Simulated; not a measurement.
## Molecular dynamics of C$_{2}$H$_{8}$Si (part 1 of 3)

The run: molecular dynamics of C$_{2}$H$_{8}$Si. Method and program: UKS PBE0-D4/def2-SVP.

It belongs to a series of runs on one base structure; here: dynamics from the highest image of the converged band.

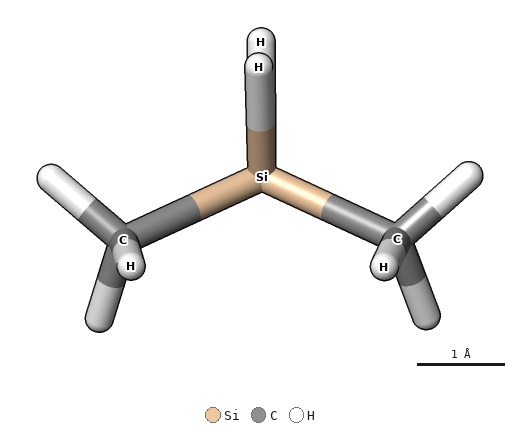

Figure 1. The structure as given in the input (stick view, seen at a tilt). Bond lengths as drawn: C–H 1.10 Å, C–Si 1.90 Å and H–Si 1.56 to 1.72 Å.

Input
```yaml
crystal:
  periodic: [false, false, false]
  atoms:
    - { symbol: Si, position_ang: [0.016973, 0.349203, -0.764744] }
    - { symbol: C, position_ang: [1.31229, 0.758724, 0.568172] }
    - { symbol: C, position_ang: [-0.84485, -1.314239, -0.426702] }
    - { symbol: H, position_ang: [-1.041876, 1.489139, -0.839744] }
    - { symbol: H, position_ang: [-1.187499, 1.165612, 0.147008] }
    - { symbol: H, position_ang: [2.290617, 0.370474, 0.24469] }
    - { symbol: H, position_ang: [1.421045, 1.849793, 0.669605] }
    - { symbol: H, position_ang: [1.086593, 0.332657, 1.557066] }
    - { symbol: H, position_ang: [-0.921418, -1.57168, 0.640052] }
    - { symbol: H, position_ang: [-0.277531, -2.113121, -0.929491] }
    - { symbol: H, position_ang: [-1.854344, -1.31656, -0.866015] }
magnetization:
  spin_polarized: true
basis:
  gaussian: { orbitals: def2-SVP }
hamiltonian:
  xc: pbe0
  dispersion: d4
md:
  timestep: 0.5
  n_steps: 200
  ensemble: nve
  temperature: 100.0
  initial_velocities: maxwell_boltzmann
  seed: 3933
```

Run as:
```bash
dft run input.yaml --threads 2 --pin off --max-ram 3072MiB --backend cpu --events-out ev --progress --plain --runs-dir out
```

What the program printed
```
Engine: dft, aarch64-unknown-linux-gnu
Functional definition: PBE0
  parameter a = 0.25
  parameter kappa = 0.804
  parameter beta = 0.06672455060314922
  exchange = (1 - a)*pbe_x(kappa = kappa, mu = beta*pi^2/3) + a*exact_x
  correlation = pbe_c(beta = beta)
938 factors; integrals over basis functions are off by at most 3.9e-4 eV
mean field evaluation 1: about -10062.5396 eV, gradient 3.8e1 eV
mean field evaluation 2: about -10059.5306 eV, gradient 4.3e1 eV
mean field evaluation 4: about -10069.5595 eV, gradient 1.5e0 eV
mean field evaluation 8: about -10069.5825 eV, gradient 5.2e-3 eV
mean field evaluation 16: about -10068.2618 eV, gradient 5.0e0 eV
mean field -10069.58245326 eV, -370.0503297494 hartree, gradient 4.1e-5 eV, S^2 0.000000; 1 other end points of the search recorded, 0 dependent functions left out
the calculation of the forces begins
reference -10069.58247972 eV, -370.0503307216 hartree; 17, 17 occupied and 69, 69 virtual orbitals, 938 factors
md step     0: t =     0.00 fs  T =   100.0 K  F+E_penalty+E_count = -10069.73330222 eV  E_kin = 0.116334 eV  conserved = -10069.61696822 eV  (33 SCF iters)
these checks for a lower state are left out or cut short: starts, cluster_reference, orbital_swaps, neighbouring_geometries, increment
938 factors; integrals over basis functions are off by at most 3.8e-4 eV
mean field -10069.57872531 eV, -370.0501927496 hartree, gradient 2.0e-5 eV, S^2 0.000000; 0 other end points of the search recorded, 0 dependent functions left out
the calculation of the forces begins
reference -10069.57875175 eV, -370.0501937212 hartree; 17, 17 occupied and 69, 69 virtual orbitals, 938 factors
md step     1: t =     0.50 fs  T =    97.0 K  F+E_penalty+E_count = -10069.72981084 eV  E_kin = 0.112890 eV  conserved = -10069.61692100 eV  (26 SCF iters)
[... from here on the SCF iterations and repeated set-up lines of each step are left out, up to the last step ...]
md step     2: t =     1.00 fs  T =    89.1 K  F+E_penalty+E_count = -10069.72046228 eV  E_kin = 0.103705 eV  conserved = -10069.61675695 eV  (26 SCF iters)
md step     3: t =     1.50 fs  T =    78.5 K  F+E_penalty+E_count = -10069.70788065 eV  E_kin = 0.091354 eV  conserved = -10069.61652654 eV  (26 SCF iters)
md step     4: t =     2.00 fs  T =    68.2 K  F+E_penalty+E_count = -10069.69568900 eV  E_kin = 0.079374 eV  conserved = -10069.61631511 eV  (26 SCF iters)
md step     5: t =     2.50 fs  T =    61.0 K  F+E_penalty+E_count = -10069.68718555 eV  E_kin = 0.070978 eV  conserved = -10069.61620770 eV  (25 SCF iters)
md step     6: t =     3.00 fs  T =    58.3 K  F+E_penalty+E_count = -10069.68404505 eV  E_kin = 0.067800 eV  conserved = -10069.61624518 eV  (26 SCF iters)
md step     7: t =     3.50 fs  T =    59.6 K  F+E_penalty+E_count = -10069.68569721 eV  E_kin = 0.069295 eV  conserved = -10069.61640205 eV  (26 SCF iters)
md step     8: t =     4.00 fs  T =    62.8 K  F+E_penalty+E_count = -10069.68970913 eV  E_kin = 0.073107 eV  conserved = -10069.61660259 eV  (26 SCF iters)
md step     9: t =     4.50 fs  T =    65.5 K  F+E_penalty+E_count = -10069.69293534 eV  E_kin = 0.076173 eV  conserved = -10069.61676253 eV  (26 SCF iters)
md step    10: t =     5.00 fs  T =    65.3 K  F+E_penalty+E_count = -10069.69281901 eV  E_kin = 0.075992 eV  conserved = -10069.61682653 eV  (26 SCF iters)
md step    11: t =     5.50 fs  T =    61.5 K  F+E_penalty+E_count = -10069.68827372 eV  E_kin = 0.071491 eV  conserved = -10069.61678245 eV  (27 SCF iters)
md step    12: t =     6.00 fs  T =    54.4 K  F+E_penalty+E_count = -10069.67990691 eV  E_kin = 0.063253 eV  conserved = -10069.61665430 eV  (26 SCF iters)
md step    13: t =     6.50 fs  T =    45.7 K  F+E_penalty+E_count = -10069.66967029 eV  E_kin = 0.053184 eV  conserved = -10069.61648627 eV  (26 SCF iters)
md step    14: t =     7.00 fs  T =    37.7 K  F+E_penalty+E_count = -10069.66017407 eV  E_kin = 0.043847 eV  conserved = -10069.61632747 eV  (26 SCF iters)
md step    15: t =     7.50 fs  T =    32.4 K  F+E_penalty+E_count = -10069.65390631 eV  E_kin = 0.037685 eV  conserved = -10069.61622085 eV  (27 SCF iters)
md step    16: t =     8.00 fs  T =    31.2 K  F+E_penalty+E_count = -10069.65254486 eV  E_kin = 0.036350 eV  conserved = -10069.61619475 eV  (26 SCF iters)
md step    17: t =     8.50 fs  T =    34.6 K  F+E_penalty+E_count = -10069.65650082 eV  E_kin = 0.040243 eV  conserved = -10069.61625748 eV  (26 SCF iters)
md step    18: t =     9.00 fs  T =    41.6 K  F+E_penalty+E_count = -10069.66478644 eV  E_kin = 0.048392 eV  conserved = -10069.61639486 eV  (26 SCF iters)
md step    19: t =     9.50 fs  T =    50.4 K  F+E_penalty+E_count = -10069.67524705 eV  E_kin = 0.058675 eV  conserved = -10069.61657162 eV  (26 SCF iters)
md step    20: t =    10.00 fs  T =    58.8 K  F+E_penalty+E_count = -10069.68512853 eV  E_kin = 0.068391 eV  conserved = -10069.61673780 eV  (26 SCF iters)
md step    21: t =    10.50 fs  T =    64.5 K  F+E_penalty+E_count = -10069.69187327 eV  E_kin = 0.075034 eV  conserved = -10069.61683976 eV  (27 SCF iters)
md step    22: t =    11.00 fs  T =    66.3 K  F+E_penalty+E_count = -10069.69396043 eV  E_kin = 0.077124 eV  conserved = -10069.61683632 eV  (27 SCF iters)
md step    23: t =    11.50 fs  T =    64.3 K  F+E_penalty+E_count = -10069.69153338 eV  E_kin = 0.074816 eV  conserved = -10069.61671710 eV  (27 SCF iters)
md step    24: t =    12.00 fs  T =    60.2 K  F+E_penalty+E_count = -10069.68653121 eV  E_kin = 0.070015 eV  conserved = -10069.61651613 eV  (34 SCF iters)
md step    25: t =    12.50 fs  T =    56.6 K  F+E_penalty+E_count = -10069.68213251 eV  E_kin = 0.065824 eV  conserved = -10069.61630813 eV  (26 SCF iters)
md step    26: t =    13.00 fs  T =    56.2 K  F+E_penalty+E_count = -10069.68159006 eV  E_kin = 0.065410 eV  conserved = -10069.61618004 eV  (27 SCF iters)
md step    27: t =    13.50 fs  T =    60.8 K  F+E_penalty+E_count = -10069.68690000 eV  E_kin = 0.070712 eV  conserved = -10069.61618776 eV  (27 SCF iters)
md step    28: t =    14.00 fs  T =    70.2 K  F+E_penalty+E_count = -10069.69795347 eV  E_kin = 0.081628 eV  conserved = -10069.61632544 eV  (27 SCF iters)
md step    29: t =    14.50 fs  T =    82.6 K  F+E_penalty+E_count = -10069.71262229 eV  E_kin = 0.096092 eV  conserved = -10069.61653022 eV  (27 SCF iters)
md step    30: t =    15.00 fs  T =    95.4 K  F+E_penalty+E_count = -10069.72771139 eV  E_kin = 0.110993 eV  conserved = -10069.61671802 eV  (27 SCF iters)
md step    31: t =    15.50 fs  T =   106.1 K  F+E_penalty+E_count = -10069.74025093 eV  E_kin = 0.123427 eV  conserved = -10069.61682359 eV  (27 SCF iters)
md step    32: t =    16.00 fs  T =   113.2 K  F+E_penalty+E_count = -10069.74852291 eV  E_kin = 0.131701 eV  conserved = -10069.61682179 eV  (27 SCF iters)
md step    33: t =    16.50 fs  T =   116.7 K  F+E_penalty+E_count = -10069.75248295 eV  E_kin = 0.135757 eV  conserved = -10069.61672622 eV  (27 SCF iters)
md step    34: t =    17.00 fs  T =   117.8 K  F+E_penalty+E_count = -10069.75357482 eV  E_kin = 0.136999 eV  conserved = -10069.61657565 eV  (27 SCF iters)
md step    35: t =    17.50 fs  T =   118.4 K  F+E_penalty+E_count = -10069.75413402 eV  E_kin = 0.137715 eV  conserved = -10069.61641856 eV  (27 SCF iters)
md step    36: t =    18.00 fs  T =   120.6 K  F+E_penalty+E_count = -10069.75662016 eV  E_kin = 0.140319 eV  conserved = -10069.61630095 eV  (27 SCF iters)
md step    37: t =    18.50 fs  T =   126.0 K  F+E_penalty+E_count = -10069.76288312 eV  E_kin = 0.146627 eV  conserved = -10069.61625653 eV  (27 SCF iters)
md step    38: t =    19.00 fs  T =   135.2 K  F+E_penalty+E_count = -10069.77362482 eV  E_kin = 0.157325 eV  conserved = -10069.61629958 eV  (27 SCF iters)
md step    39: t =    19.50 fs  T =   147.6 K  F+E_penalty+E_count = -10069.78817203 eV  E_kin = 0.171750 eV  conserved = -10069.61642181 eV  (27 SCF iters)
md step    40: t =    20.00 fs  T =   161.6 K  F+E_penalty+E_count = -10069.80461387 eV  E_kin = 0.188021 eV  conserved = -10069.61659316 eV  (27 SCF iters)
md step    41: t =    20.50 fs  T =   174.9 K  F+E_penalty+E_count = -10069.82028301 eV  E_kin = 0.203515 eV  conserved = -10069.61676809 eV  (27 SCF iters)
md step    42: t =    21.00 fs  T =   185.3 K  F+E_penalty+E_count = -10069.83247998 eV  E_kin = 0.215584 eV  conserved = -10069.61689557 eV  (26 SCF iters)
md step    43: t =    21.50 fs  T =   191.1 K  F+E_penalty+E_count = -10069.83927440 eV  E_kin = 0.222341 eV  conserved = -10069.61693308 eV  (26 SCF iters)
md step    44: t =    22.00 fs  T =   191.9 K  F+E_penalty+E_count = -10069.84016168 eV  E_kin = 0.223300 eV  conserved = -10069.61686187 eV  (27 SCF iters)
md step    45: t =    22.50 fs  T =   188.8 K  F+E_penalty+E_count = -10069.83633108 eV  E_kin = 0.219631 eV  conserved = -10069.61670028 eV  (27 SCF iters)
md step    46: t =    23.00 fs  T =   183.8 K  F+E_penalty+E_count = -10069.83035169 eV  E_kin = 0.213846 eV  conserved = -10069.61650549 eV  (27 SCF iters)
md step    47: t =    23.50 fs  T =   179.6 K  F+E_penalty+E_count = -10069.82527158 eV  E_kin = 0.208917 eV  conserved = -10069.61635496 eV  (27 SCF iters)
md step    48: t =    24.00 fs  T =   178.0 K  F+E_penalty+E_count = -10069.82342421 eV  E_kin = 0.207113 eV  conserved = -10069.61631166 eV  (27 SCF iters)
md step    49: t =    24.50 fs  T =   179.7 K  F+E_penalty+E_count = -10069.82547158 eV  E_kin = 0.209080 eV  conserved = -10069.61639152 eV  (27 SCF iters)
md step    50: t =    25.00 fs  T =   183.6 K  F+E_penalty+E_count = -10069.83016627 eV  E_kin = 0.213611 eV  conserved = -10069.61655558 eV  (33 SCF iters)
md step    51: t =    25.50 fs  T =   187.6 K  F+E_penalty+E_count = -10069.83494921 eV  E_kin = 0.218218 eV  conserved = -10069.61673084 eV  (27 SCF iters)
md step    52: t =    26.00 fs  T =   189.3 K  F+E_penalty+E_count = -10069.83706327 eV  E_kin = 0.220216 eV  conserved = -10069.61684691 eV  (27 SCF iters)
md step    53: t =    26.50 fs  T =   187.2 K  F+E_penalty+E_count = -10069.83463696 eV  E_kin = 0.217772 eV  conserved = -10069.61686540 eV  (27 SCF iters)
md step    54: t =    27.00 fs  T =   181.0 K  F+E_penalty+E_count = -10069.82729631 eV  E_kin = 0.210508 eV  conserved = -10069.61678785 eV  (27 SCF iters)
md step    55: t =    27.50 fs  T =   171.5 K  F+E_penalty+E_count = -10069.81617236 eV  E_kin = 0.199527 eV  conserved = -10069.61664509 eV  (27 SCF iters)
md step    56: t =    28.00 fs  T =   160.7 K  F+E_penalty+E_count = -10069.80344360 eV  E_kin = 0.186962 eV  conserved = -10069.61648131 eV  (27 SCF iters)
md step    57: t =    28.50 fs  T =   150.7 K  F+E_penalty+E_count = -10069.79164761 eV  E_kin = 0.175307 eV  conserved = -10069.61634104 eV  (27 SCF iters)
md step    58: t =    29.00 fs  T =   143.3 K  F+E_penalty+E_count = -10069.78297500 eV  E_kin = 0.166716 eV  conserved = -10069.61625893 eV  (27 SCF iters)
md step    59: t =    29.50 fs  T =   139.7 K  F+E_penalty+E_count = -10069.77871530 eV  E_kin = 0.162463 eV  conserved = -10069.61625253 eV  (27 SCF iters)
md step    60: t =    30.00 fs  T =   139.8 K  F+E_penalty+E_count = -10069.77897468 eV  E_kin = 0.162656 eV  conserved = -10069.61631889 eV  (27 SCF iters)
md step    61: t =    30.50 fs  T =   142.9 K  F+E_penalty+E_count = -10069.78271909 eV  E_kin = 0.166283 eV  conserved = -10069.61643651 eV  (27 SCF iters)
md step    62: t =    31.00 fs  T =   147.5 K  F+E_penalty+E_count = -10069.78811298 eV  E_kin = 0.171541 eV  conserved = -10069.61657192 eV  (27 SCF iters)
md step    63: t =    31.50 fs  T =   151.6 K  F+E_penalty+E_count = -10069.79305054 eV  E_kin = 0.176362 eV  conserved = -10069.61668811 eV  (27 SCF iters)
md step    64: t =    32.00 fs  T =   153.9 K  F+E_penalty+E_count = -10069.79574374 eV  E_kin = 0.178991 eV  conserved = -10069.61675238 eV  (27 SCF iters)
md step    65: t =    32.50 fs  T =   153.4 K  F+E_penalty+E_count = -10069.79523637 eV  E_kin = 0.178493 eV  conserved = -10069.61674363 eV  (27 SCF iters)
md step    66: t =    33.00 fs  T =   150.5 K  F+E_penalty+E_count = -10069.79172576 eV  E_kin = 0.175066 eV  conserved = -10069.61665958 eV  (27 SCF iters)
md step    67: t =    33.50 fs  T =   146.2 K  F+E_penalty+E_count = -10069.78657603 eV  E_kin = 0.170052 eV  conserved = -10069.61652385 eV  (27 SCF iters)
md step    68: t =    34.00 fs  T =   142.3 K  F+E_penalty+E_count = -10069.78193091 eV  E_kin = 0.165546 eV  conserved = -10069.61638446 eV  (27 SCF iters)
md step    69: t =    34.50 fs  T =   140.7 K  F+E_penalty+E_count = -10069.77996096 eV  E_kin = 0.163663 eV  conserved = -10069.61629818 eV  (26 SCF iters)
md step    70: t =    35.00 fs  T =   142.4 K  F+E_penalty+E_count = -10069.78199507 eV  E_kin = 0.165692 eV  conserved = -10069.61630348 eV  (28 SCF iters)
md step    71: t =    35.50 fs  T =   147.5 K  F+E_penalty+E_count = -10069.78793954 eV  E_kin = 0.171540 eV  conserved = -10069.61639931 eV  (28 SCF iters)
md step    72: t =    36.00 fs  T =   154.5 K  F+E_penalty+E_count = -10069.79629496 eV  E_kin = 0.179749 eV  conserved = -10069.61654571 eV  (26 SCF iters)
md step    73: t =    36.50 fs  T =   161.7 K  F+E_penalty+E_count = -10069.80475948 eV  E_kin = 0.188073 eV  conserved = -10069.61668632 eV  (28 SCF iters)
md step    74: t =    37.00 fs  T =   167.0 K  F+E_penalty+E_count = -10069.81109464 eV  E_kin = 0.194320 eV  conserved = -10069.61677443 eV  (28 SCF iters)
md step    75: t =    37.50 fs  T =   169.4 K  F+E_penalty+E_count = -10069.81386100 eV  E_kin = 0.197073 eV  conserved = -10069.61678760 eV  (37 SCF iters)
md step    76: t =    38.00 fs  T =   168.5 K  F+E_penalty+E_count = -10069.81278989 eV  E_kin = 0.196062 eV  conserved = -10069.61672819 eV  (28 SCF iters)
md step    77: t =    38.50 fs  T =   165.2 K  F+E_penalty+E_count = -10069.80876775 eV  E_kin = 0.192151 eV  conserved = -10069.61661641 eV  (28 SCF iters)
md step    78: t =    39.00 fs  T =   160.8 K  F+E_penalty+E_count = -10069.80352528 eV  E_kin = 0.187041 eV  conserved = -10069.61648391 eV  (27 SCF iters)
md step    79: t =    39.50 fs  T =   157.1 K  F+E_penalty+E_count = -10069.79913611 eV  E_kin = 0.182768 eV  conserved = -10069.61636775 eV  (28 SCF iters)
md step    80: t =    40.00 fs  T =   155.7 K  F+E_penalty+E_count = -10069.79742342 eV  E_kin = 0.181120 eV  conserved = -10069.61630348 eV  (27 SCF iters)
md step    81: t =    40.50 fs  T =   157.4 K  F+E_penalty+E_count = -10069.79939668 eV  E_kin = 0.183082 eV  conserved = -10069.61631456 eV  (28 SCF iters)
md step    82: t =    41.00 fs  T =   162.0 K  F+E_penalty+E_count = -10069.80488511 eV  E_kin = 0.188483 eV  conserved = -10069.61640212 eV  (28 SCF iters)
md step    83: t =    41.50 fs  T =   168.5 K  F+E_penalty+E_count = -10069.81252597 eV  E_kin = 0.195985 eV  conserved = -10069.61654118 eV  (27 SCF iters)
md step    84: t =    42.00 fs  T =   174.9 K  F+E_penalty+E_count = -10069.82016191 eV  E_kin = 0.203475 eV  conserved = -10069.61668713 eV  (28 SCF iters)
md step    85: t =    42.50 fs  T =   179.4 K  F+E_penalty+E_count = -10069.82554074 eV  E_kin = 0.208750 eV  conserved = -10069.61679114 eV  (28 SCF iters)
md step    86: t =    43.00 fs  T =   180.7 K  F+E_penalty+E_count = -10069.82708141 eV  E_kin = 0.210265 eV  conserved = -10069.61681642 eV  (28 SCF iters)
md step    87: t =    43.50 fs  T =   178.5 K  F+E_penalty+E_count = -10069.82444211 eV  E_kin = 0.207690 eV  conserved = -10069.61675190 eV  (28 SCF iters)
md step    88: t =    44.00 fs  T =   173.7 K  F+E_penalty+E_count = -10069.81867732 eV  E_kin = 0.202058 eV  conserved = -10069.61661941 eV  (28 SCF iters)
md step    89: t =    44.50 fs  T =   168.0 K  F+E_penalty+E_count = -10069.81188063 eV  E_kin = 0.195411 eV  conserved = -10069.61646994 eV  (28 SCF iters)
md step    90: t =    45.00 fs  T =   163.3 K  F+E_penalty+E_count = -10069.80638193 eV  E_kin = 0.190016 eV  conserved = -10069.61636631 eV  (28 SCF iters)
md step    91: t =    45.50 fs  T =   161.1 K  F+E_penalty+E_count = -10069.80378153 eV  E_kin = 0.187428 eV  conserved = -10069.61635386 eV  (30 SCF iters)
md step    92: t =    46.00 fs  T =   161.5 K  F+E_penalty+E_count = -10069.80426373 eV  E_kin = 0.187828 eV  conserved = -10069.61643557 eV  (31 SCF iters)
md step    93: t =    46.50 fs  T =   163.3 K  F+E_penalty+E_count = -10069.80655849 eV  E_kin = 0.189989 eV  conserved = -10069.61656938 eV  (29 SCF iters)
md step    94: t =    47.00 fs  T =   164.9 K  F+E_penalty+E_count = -10069.80858276 eV  E_kin = 0.191890 eV  conserved = -10069.61669249 eV  (28 SCF iters)
md step    95: t =    47.50 fs  T =   164.7 K  F+E_penalty+E_count = -10069.80839780 eV  E_kin = 0.191642 eV  conserved = -10069.61675572 eV  (43 SCF iters)
md step    96: t =    48.00 fs  T =   161.8 K  F+E_penalty+E_count = -10069.80497026 eV  E_kin = 0.188226 eV  conserved = -10069.61674438 eV  (43 SCF iters)
md step    97: t =    48.50 fs  T =   156.2 K  F+E_penalty+E_count = -10069.79841860 eV  E_kin = 0.181743 eV  conserved = -10069.61667531 eV  (31 SCF iters)
md step    98: t =    49.00 fs  T =   148.9 K  F+E_penalty+E_count = -10069.78977697 eV  E_kin = 0.173198 eV  conserved = -10069.61657857 eV  (40 SCF iters)
md step    99: t =    49.50 fs  T =   141.0 K  F+E_penalty+E_count = -10069.78054018 eV  E_kin = 0.164059 eV  conserved = -10069.61648092 eV  (41 SCF iters)
md step   100: t =    50.00 fs  T =   134.0 K  F+E_penalty+E_count = -10069.77224107 eV  E_kin = 0.155841 eV  conserved = -10069.61640031 eV  (51 SCF iters)
md step   101: t =    50.50 fs  T =   128.8 K  F+E_penalty+E_count = -10069.76615400 eV  E_kin = 0.149805 eV  conserved = -10069.61634875 eV  (42 SCF iters)
md step   102: t =    51.00 fs  T =   126.2 K  F+E_penalty+E_count = -10069.76309163 eV  E_kin = 0.146756 eV  conserved = -10069.61633586 eV  (41 SCF iters)
md step   103: t =    51.50 fs  T =   126.3 K  F+E_penalty+E_count = -10069.76325121 eV  E_kin = 0.146884 eV  conserved = -10069.61636718 eV  (39 SCF iters)
md step   104: t =    52.00 fs  T =   128.7 K  F+E_penalty+E_count = -10069.76613157 eV  E_kin = 0.149692 eV  conserved = -10069.61643987 eV  (36 SCF iters)
md step   105: t =    52.50 fs  T =   132.4 K  F+E_penalty+E_count = -10069.77058735 eV  E_kin = 0.154049 eV  conserved = -10069.61653885 eV  (41 SCF iters)
md step   106: t =    53.00 fs  T =   136.2 K  F+E_penalty+E_count = -10069.77507679 eV  E_kin = 0.158440 eV  conserved = -10069.61663675 eV  (41 SCF iters)
```

Cost: the PBE0-D4/def2-SVP dynamics run behind this (11 atoms in its input) needed 8.6 min (wall time) on 2 threads of Arm Neoverse V1, with a peak memory of 0.22 GiB. The host was shared with other jobs. The program was a development build.
